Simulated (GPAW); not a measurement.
## SiNH$_{4}$O: property calculation

The run: property calculation of SiNH$_{4}$O, multiplicity 2. Method and program: LDA (PW92)/real-space grid, UKS, scalar-relativistic datasets (GPAW 26.7.0).

The atoms were displaced at random from an optimised geometry. Figures and captions count atoms from 1; the log counts them from 0 in places.

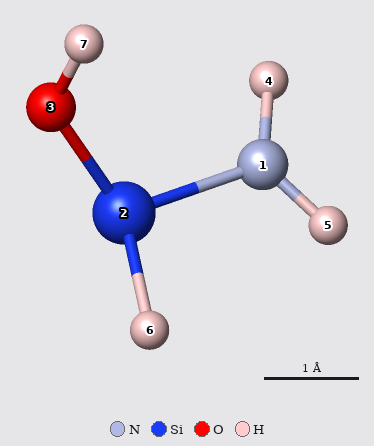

*The structure as given in the input (ball-and-stick view, seen at a tilt; atoms are numbered from 1 in the order of the input).*

Bond lengths as drawn: H–N 0.95 to 1.12 Å, H–O 0.95 Å, H–Si 1.57 Å, N–Si 1.67 Å and O–Si 1.55 Å.

### Results in brief

| quantity | value |
| --- | --- |
| outcome | converged |
| energy relative to the program's reference atoms | −36.5611 eV |
| largest force | 5.496 eV/Å |
| dipole moment | 2.62 D |
| hardware | 1 thread of Intel Xeon @ 2.50GHz (Skylake/Cascade Lake), 12 GiB of memory available, shared host |
| wall time | 3.8 min |
| peak memory | 1.3 GiB |

### Remarks

Settings noted for this run: smear set to fermi-dirac; width set to 0.01.

### Input (sp.py)
```python
import numpy as np
from ase.io.zmatrix import parse_zmatrix
from ase.units import Debye
from gpaw import GPAW

system = parse_zmatrix("""
N
Si 1 1.674461
O 2 1.548838 1 112.54213
H 1 1.119793 2 120.44513 3 -53.65395
H 1 0.954005 4 120.46065 2 158.854
H 2 1.56919 3 113.56727 1 121.87918
H 3 0.952081 2 127.62104 6 82.97848
""")
system.set_cell([13.0, 13.0, 13.0])
system.center()
system.set_initial_magnetic_moments([1.0, 0.0, 0.0, 0.0, 0.0, 0.0, 0.0])

dft = GPAW(mode="fd",
           h=0.18,
           xc="LDA",
           occupations={"name": "fermi-dirac", "width": 0.01, "fixmagmom": True},
           maxiter=60,
           poissonsolver={"name": "fd"},
           symmetry="off",
           legacy_gpaw=True,
           txt="-")
system.calc = dft

energy = system.get_potential_energy()
print(f"Energy: {energy:.5f} eV")
forces = system.get_forces()
print("Forces (eV/Ang)")
for symbol, f in zip(system.symbols, forces):
    print(f'{symbol:2} {f[0]:9.4f} {f[1]:9.4f} {f[2]:9.4f}')
dipole = system.get_dipole_moment() / Debye
print(f"Dipole: {np.linalg.norm(dipole):.3f} D")
print("Moments:", system.get_magnetic_moments().round(3))

nsc = {}
for xc in ["revTPSS", "GGA_X_B88+GGA_C_PW91", "RPBE", "GGA_X_PBEINT+GGA_C_PBEINT", "revPBE", "M06-L", "LDA_X+LDA_C_VWN", "GGA_X_B88+GGA_C_P86"]:
    nsc[xc] = energy + dft.get_xc_difference(xc)
    print(f'{xc:32} {nsc[xc]:12.4f} eV')
dft.write("molecule.gpw")
```

Run as:
```bash
python sp.py > sp.log
```

### Log
```
___ ___ ___ _ _ _
 |   |   |_  | | | |
 | | | | | . | | | |
 |__ |  _|___|_____|  26.7.0
 |___|_|

units:  Angstrom and eV
cores:  1
OpenMP: False

Versions:
  Python: 3.12.14
  ASE:    3.29.0
  Numpy:  2.5.5
  Scipy:  1.18.1
  Libxc:  7.0.0

        _gpaw.cpython-312-x86_64-linux-gnu.so

Input parameters:
  h: 0.18
  maxiter: 60
  mode: fd
  occupations: {fixmagmom: True,
                name: fermi-dirac,
                width: 0.01}
  poissonsolver: {name: fd}
  symmetry: off

System changes: positions, numbers, cell, pbc, initial_charges, initial_magmoms

Initialize ...

species:
  N:
    name:    Nitrogen
    Z:       7.0
    valence: 5
    core:    2
    charge:  0.0  # [|e|]
    file:    N.LDA.gz
    compensation charges:
      type: gauss
      rc: 0.18  # [Å]
      lmax: 2
    cutoffs:
      filter: 1.11  # [Å]
      core: 0.96  # [Å]
    projectors
    | kind |    occ | energy [eV] | rcut [Å] |
    |------|--------|-------------|----------|
    |   2s |  2.000 |     -18.420 |    0.603 |
    |   2p |  3.000 |      -7.237 |    0.529 |
    |    s |        |       8.791 |    0.603 |
    |    p |        |      19.974 |    0.529 |
    |    d |        |       0.000 |    0.577 |

    Using partial waves for N as LCAO basis

  Si:
    name:    Silicon
    Z:       14.0
    valence: 4
    core:    10
    charge:  0.0  # [|e|]
    file:    Si.LDA.gz
    compensation charges:
      type: gauss
      rc: 0.33  # [Å]
      lmax: 2
    cutoffs:
      filter: 1.86  # [Å]
      core: 2.06  # [Å]
    projectors
    | kind |    occ | energy [eV] | rcut [Å] |
    |------|--------|-------------|----------|
    |   3s |  2.000 |     -10.878 |    1.058 |
    |   3p |  2.000 |      -4.162 |    1.058 |
    |    s |        |      16.334 |    1.058 |
    |    p |        |      23.049 |    1.058 |
    |    d |        |       0.000 |    1.058 |

    Using partial waves for Si as LCAO basis

  O:
    name:    Oxygen
    Z:       8.0
    valence: 6
    core:    2
    charge:  0.0  # [|e|]
    file:    O.LDA.gz
    compensation charges:
      type: gauss
      rc: 0.21  # [Å]
      lmax: 2
    cutoffs:
      filter: 1.17  # [Å]
      core: 0.83  # [Å]
    projectors
    | kind |    occ | energy [eV] | rcut [Å] |
    |------|--------|-------------|----------|
    |   2s |  2.000 |     -23.752 |    0.688 |
    |   2p |  4.000 |      -9.195 |    0.598 |
    |    s |        |       3.459 |    0.688 |
    |    p |        |      18.016 |    0.598 |
    |    d |        |       0.000 |    0.619 |

    Using partial waves for O as LCAO basis

  H:
    name:    Hydrogen
    Z:       1.0
    valence: 1
    core:    0
    charge:  0.0  # [|e|]
    file:    H.LDA.gz
    compensation charges:
      type: gauss
      rc: 0.15  # [Å]
      lmax: 2
    cutoffs:
      filter: 0.85  # [Å]
      core: 0.53  # [Å]
    projectors
    | kind |    occ | energy [eV] | rcut [Å] |
    |------|--------|-------------|----------|
    |   1s |  1.000 |      -6.353 |    0.476 |
    |    s |        |      20.858 |    0.476 |
    |    p |        |       0.000 |    0.476 |

    Using partial waves for H as LCAO basis

Reference energy: -11406.011528  # eV

Spin-polarized calculation.
Initial magnetic moment: 1.000000

Convergence criteria:
 Maximum [total energy] change in last 3 cyles: 0.0005 eV / valence electron
 Maximum integral of absolute [dens]ity change: 0.0001 electrons / valence electron
 Maximum integral of absolute [eigenst]ate change: 4e-08 eV^2 / valence electron
 Maximum number of scf [iter]ations: 60
 (Square brackets indicate name in SCF output, whereas a 'c' in
 the SCF output indicates the quantity has converged.)

Symmetries present (total): 1

  ( 1  0  0)
  ( 0  1  0)
  ( 0  0  1)

1 k-point (Gamma)
1 k-point in the irreducible part of the Brillouin zone
       k-points in crystal coordinates                weights
   0:     0.00000000    0.00000000    0.00000000          1/1

Wave functions: Uniform real-space grid
  Kinetic energy operator: 6*3+1=19 point O(h^6) finite-difference Laplacian
  ScaLapack parameters: grid=1x1, blocksize=None
  Wavefunction extrapolation:
    Improved wavefunction reuse through dual PAW basis

Occupation numbers: Fixed magnetic moment: 1.000
Fermi-Dirac:
  width: 0.0100  # eV

Eigensolver
   Davidson(niter=2)

Densities:
  Coarse grid: 72*72*72 grid
  Fine grid: 144*144*144 grid
  Total Charge: 0.000000

Density mixing:
  Method: fullspin
  Backend: msr1
  Linear mixing parameter: 0.05
  old densities: 10
  Width of damping distribution: 1.1
  Damping of long wavelength oscillations: 1  # (no daming)

Hamiltonian:
  XC and Coulomb potentials evaluated on a 144*144*144 grid
  Using the LDA Exchange-Correlation functional
  Interpolation: tri-quintic (5. degree polynomial)
  Poisson solver: Jacobi solver with 5 multi-grid levels
    Coarsest grid: 9 x 9 x 9 points
    Stencil: 6*3+1=19 point O(h^6) finite-difference Laplacian
    Max iterations: 1000
    Tolerance: 2.000000e-10

Memory estimate:
  Process memory now: 106.79 MiB
  Calculator: 431.42 MiB
    Density: 158.87 MiB
      Arrays: 97.43 MiB
      Localized functions: 6.82 MiB
      Mixer: 54.61 MiB
    Hamiltonian: 127.07 MiB
      Arrays: 72.39 MiB
      XC: 0.00 MiB
      Poisson: 54.16 MiB
      vbar: 0.51 MiB
    Wavefunctions: 145.49 MiB
      Arrays psit_nG: 87.38 MiB
      Eigensolver: 57.36 MiB
      Projections: 0.01 MiB
      Projectors: 0.73 MiB

Total number of cores used: 1

Number of atoms: 7
Number of atomic orbitals: 16
Number of bands in calculation: 16
Number of valence electrons: 19
Bands to converge: occupied

... initialized

Initializing position-dependent things.

Density initialized from atomic densities
Creating initial wave functions:
  16 bands from LCAO basis set

         .-------------------------------.
        /|                               |
       / |                               |
      /  |                               |
     /   |                               |
    /    |                               |
   /     |                               |
  /      |                               |
 *       |                               |
 |       |                               |
 |       |                               |
 |       |       H       O               |
 |       |         N   Si                |
 |       |       H                       |
 |       |             H                 |
 |       |                               |
 |       .-------------------------------.
 |      /                               /
 |     /                               /
 |    /                               /
 |   /                               /
 |  /                               /
 | /                               /
 |/                               /
 *-------------------------------*

Atomic positions and initial magnetic moments

Positions:
   0 N      5.649593    5.839202    6.721891    ( 0.0000,  0.0000,  1.0000)
   1 Si     7.324054    5.839202    6.721891    ( 0.0000,  0.0000,  0.0000)
   2 O      7.917821    7.269705    6.721891    ( 0.0000,  0.0000,  0.0000)
   3 H      5.082179    6.411351    7.499466    ( 0.0000,  0.0000,  0.0000)
   4 H      5.233448    5.122832    6.248855    ( 0.0000,  0.0000,  0.0000)
   5 H      7.785108    4.968528    5.500534    ( 0.0000,  0.0000,  0.0000)
   6 H      7.598588    8.031472    6.248330    ( 0.0000,  0.0000,  0.0000)

Unit cell:
           periodic     x           y           z      points  spacing
  1. axis:    no    13.000000    0.000000    0.000000    72     0.1806
  2. axis:    no     0.000000   13.000000    0.000000    72     0.1806
  3. axis:    no     0.000000    0.000000   13.000000    72     0.1806

  Lengths:  13.000000  13.000000  13.000000
  Angles:   90.000000  90.000000  90.000000

Effective grid spacing dv^(1/3) = 0.1806

iter:   1 00:00:11   -41.157391                   +1.0016
iter:   2 00:00:17   -40.117437   +0.34  -0.58    +1.0016
iter:   3 00:00:25   -36.486815   +0.71  -0.61    +1.0008
iter:   4 00:00:34   -36.507703   -0.18  -1.09    +1.0005
iter:   5 00:00:43   -36.561655   -0.47  -1.27    +1.0000
iter:   6 00:00:50   -36.559760   -0.82  -2.03    +1.0000
iter:   7 00:00:57   -36.561896c  -1.36  -2.21    +1.0000
iter:   8 00:01:04   -36.560736c  -1.94  -2.47    +1.0000
iter:   9 00:01:11   -36.561360c  -2.15  -2.71    +1.0000
iter:  10 00:01:18   -36.561010c  -2.62  -2.72    +1.0000
iter:  11 00:01:25   -36.561180c  -2.92  -3.22    +1.0000
iter:  12 00:01:33   -36.561133c  -3.59  -3.25    +1.0000
iter:  13 00:01:40   -36.561120c  -3.99  -3.88    +1.0000
iter:  14 00:01:46   -36.561014c  -4.41  -4.00    +1.0000
iter:  15 00:01:53   -36.561082c  -4.72  -4.41c   +1.0000
iter:  16 00:02:01   -36.561159c  -5.10  -4.43c   +1.0000
iter:  17 00:02:08   -36.560898c  -5.48  -4.90c   +1.0000
iter:  18 00:02:15   -36.561091c  -5.67  -4.86c   +1.0000
iter:  19 00:02:21   -36.561078c  -6.22  -4.78c   +1.0000
iter:  20 00:02:28   -36.561118c  -6.36  -4.89c   +1.0000
iter:  21 00:02:35   -36.561136c  -6.73  -5.08c   +1.0000
iter:  22 00:02:41   -36.561100c  -6.95  -5.17c   +1.0000
iter:  23 00:02:48   -36.561091c  -7.26  -5.58c   +1.0000
iter:  24 00:02:54   -36.561097c  -7.85c -5.50c   +1.0000

Converged after 24 iterations.

Dipole moment: (-0.485613, 0.221225, -0.110735) |e|*Ang

Total magnetic moment: (0.000000, 0.000000, 1.000000)
Local magnetic moments:
   0 N  ( 0.000000,  0.000000,  0.041664)
   1 Si ( 0.000000,  0.000000,  0.243667)
   2 O  ( 0.000000,  0.000000,  0.026137)
   3 H  ( 0.000000,  0.000000, -0.000215)
   4 H  ( 0.000000,  0.000000,  0.000840)
   5 H  ( 0.000000,  0.000000,  0.029431)
   6 H  ( 0.000000,  0.000000,  0.008991)

Energy contributions relative to reference atoms: (reference = -11406.011528)

Kinetic:        +48.935429
Potential:      -49.225318
External:        +0.000000
XC:             -37.158129
Entropy (-ST):   -0.000000
Local:           +0.886922
SIC:             +0.000000
--------------------------
Free energy:    -36.561097
Extrapolated:   -36.561097

Spin contamination: 0.011853 electrons
                   Up                     Down
 Band  Eigenvalues  Occupancy  Eigenvalues  Occupancy
    0    -25.47537    1.00000    -25.40448    1.00000
    1    -21.24249    1.00000    -21.12220    1.00000
    2    -14.63555    1.00000    -14.45155    1.00000
    3    -12.75335    1.00000    -12.68309    1.00000
    4    -11.88839    1.00000    -11.74757    1.00000
    5     -9.54440    1.00000     -9.38608    1.00000
    6     -9.18826    1.00000     -9.04460    1.00000
    7     -8.02242    1.00000     -7.79180    1.00000
    8     -7.17125    1.00000     -6.94777    1.00000
    9     -3.79880    1.00000     -2.57563    0.00000
   10     -0.97200    0.00000     -0.87801    0.00000
   11     -0.61391    0.00000     -0.47603    0.00000
   12      0.12402    0.00000      0.19525    0.00000
   13      0.48724    0.00000      0.62851    0.00000
   14      0.67402    0.00000      0.86364    0.00000
   15      0.99443    0.00000      1.15859    0.00000

Fermi levels: -3.49260, -5.49092

Energy: -36.56110 eV

Forces in eV/Ang:
  0 N    -0.59387    4.23449    3.45334
  1 Si    0.27893   -3.83600   -0.06917
  2 O     1.82856    2.69726    0.51176
  3 H     1.39087   -1.97913   -2.40437
  4 H    -2.12929   -2.40729   -1.34538
  5 H    -0.39287    0.42849    0.43708
  6 H    -0.39281    0.86648   -0.56651

Forces (eV/Ang)
N    -0.5939    4.2345    3.4533
Si    0.2789   -3.8360   -0.0692
O     1.8286    2.6973    0.5118
H     1.3909   -1.9791   -2.4044
H    -2.1293   -2.4073   -1.3454
H    -0.3929    0.4285    0.4371
H    -0.3928    0.8665   -0.5665
Dipole: 2.618 D
Moments: [ 0.042  0.244  0.026 -0.     0.001  0.029  0.009]
revTPSS                              -91.3535 eV
GGA_X_B88+GGA_C_PW91                 -95.0145 eV
RPBE                                 -94.0958 eV
GGA_X_PBEINT+GGA_C_PBEINT            -62.4069 eV
revPBE                               -92.2647 eV
M06-L                                -93.7140 eV
LDA_X+LDA_C_VWN                      -36.8369 eV
GGA_X_B88+GGA_C_P86                  -96.0680 eV
Writing to molecule.gpw (mode='')
```
